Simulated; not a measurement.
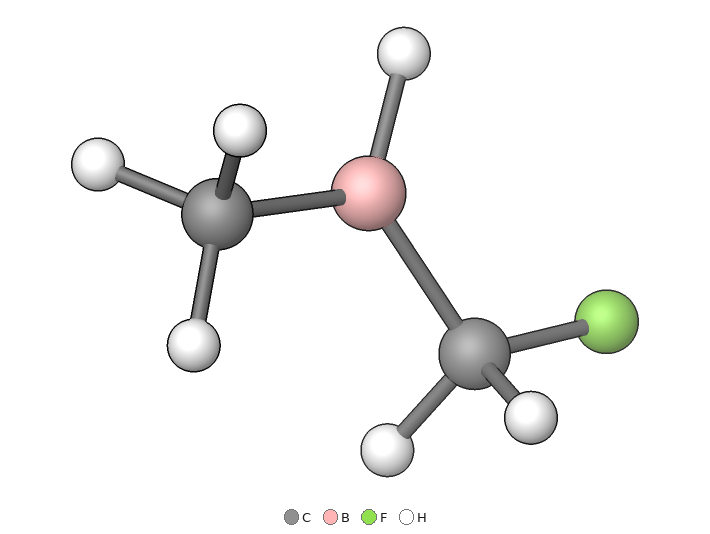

Starting geometry of the run.

Input:

```yaml
crystal:
  periodic: [false, false, false]
  atoms:
    - {symbol: C, position_ang: [-0.530530, 1.237727, 0.217189]}
    - {symbol: B, position_ang: [0.006879, 0.029355, -0.603216]}
    - {symbol: C, position_ang: [0.537201, -1.238323, 0.128322]}
    - {symbol: F, position_ang: [0.994537, -2.259180, -0.691479]}
    - {symbol: H, position_ang: [-1.564546, 1.449732, -0.081366]}
    - {symbol: H, position_ang: [-0.499238, 1.124819, 1.303203]}
    - {symbol: H, position_ang: [0.026172, 2.142387, -0.055902]}
    - {symbol: H, position_ang: [0.013207, 0.068449, -1.800753]}
    - {symbol: H, position_ang: [-0.254084, -1.648485, 0.775171]}
    - {symbol: H, position_ang: [1.353603, -0.957681, 0.811728]}
basis:
  gaussian: {orbitals: def2-SVP}
hamiltonian: {xc: {name: revPBE}}
md: {timestep: 1 fs, n_steps: 20, ensemble: nvt_langevin, temperature: 500, initial_velocities: maxwell_boltzmann, friction: 0.01, seed: 329}
```

It was started with:

```sh
dft run in.yaml --threads 2 --pin off --events-out ev --progress --plain --max-ram 4352MiB
```

What the program printed (its end):

```
mean field -5558.42025982 eV, -204.2681769156 hartree, gradient 2.1e-5 eV, S^2 0.000000; 1 other end points of the search recorded, 0 dependent functions left out
the calculation of the forces begins
reference -5558.42029701 eV, -204.2681782827 hartree; 16, 16 occupied and 70, 70 virtual orbitals, 966 factors
md step    18: t =    18.00 fs  T =   318.3 K  F+E_penalty+E_count = -5558.42025982 eV  E_kin = 0.411491 eV  (27 SCF iters)
these checks for a lower state are left out or cut short: starts, cluster_reference, orbital_swaps, neighbouring_geometries, increment
966 factors; their error is unknown
mean field -5558.35568636 eV, -204.2658038848 hartree, gradient 2.2e-5 eV, S^2 0.000000; 0 other end points of the search recorded, 0 dependent functions left out
the calculation of the forces begins
reference -5558.35572373 eV, -204.2658052584 hartree; 16, 16 occupied and 70, 70 virtual orbitals, 966 factors
md step    19: t =    19.00 fs  T =   283.1 K  F+E_penalty+E_count = -5558.35568636 eV  E_kin = 0.365936 eV  (28 SCF iters)
these checks for a lower state are left out or cut short: starts, cluster_reference, orbital_swaps, neighbouring_geometries, increment
966 factors; their error is unknown
mean field -5558.28395740 eV, -204.2631678943 hartree, gradient 2.2e-5 eV, S^2 0.000000; 0 other end points of the search recorded, 0 dependent functions left out
the calculation of the forces begins
reference -5558.28399496 eV, -204.2631692747 hartree; 16, 16 occupied and 70, 70 virtual orbitals, 966 factors
966 factors; their error is unknown
mean field -5558.28395740 eV, -204.2631678943 hartree, gradient 2.2e-5 eV, S^2 0.000000; 1 other end points of the search recorded, 0 dependent functions left out
the calculation of the forces begins
reference -5558.28399496 eV, -204.2631692747 hartree; 16, 16 occupied and 70, 70 virtual orbitals, 966 factors
md step    20: t =    20.00 fs  T =   231.6 K  F+E_penalty+E_count = -5558.28395740 eV  E_kin = 0.299379 eV  (27 SCF iters)
Total energy: -5558.28399496 eV, -204.2631692747 hartree
Atom 0 at    -0.551523     1.272345     0.347296 Å, force     1.198403    -2.179770    -1.619533 eV/Å
Atom 1 at    -0.036335     0.038477    -0.610742 Å, force    -1.017156     0.858008     0.957359 eV/Å
Atom 2 at     0.497401    -1.278740     0.122646 Å, force     0.268689     0.661895    -1.580647 eV/Å
Atom 3 at     0.973475    -2.252365    -0.740265 Å, force     0.322810    -0.629941    -0.541356 eV/Å
Atom 4 at    -1.564221     1.505269     0.063045 Å, force    -0.940280     0.615789    -0.240612 eV/Å
Atom 5 at    -0.458135     1.060070     1.390186 Å, force    -0.040895    -0.163167     1.404163 eV/Å
Atom 6 at     0.147585     2.056331     0.079089 Å, force     0.262550     1.100294    -0.185449 eV/Å
Atom 7 at    -0.175778     0.261093    -1.832790 Å, force     0.372518    -0.516663     0.537853 eV/Å
Atom 8 at    -0.248286    -1.759530     0.752327 Å, force    -0.821456    -0.037774     0.696445 eV/Å
Atom 9 at     1.328974    -0.989039     0.780220 Å, force     0.394817     0.291329     0.571777 eV/Å
Dipole moment:    -0.103053     0.260835     0.283077 e Å
```

The calculation finished and met its thresholds.

The run behind this (10 atoms in its input) needed 19 s of wall time on 2 threads of Intel Xeon Platinum 8559C. The host was shared, so the time is rough. The program was a development build.
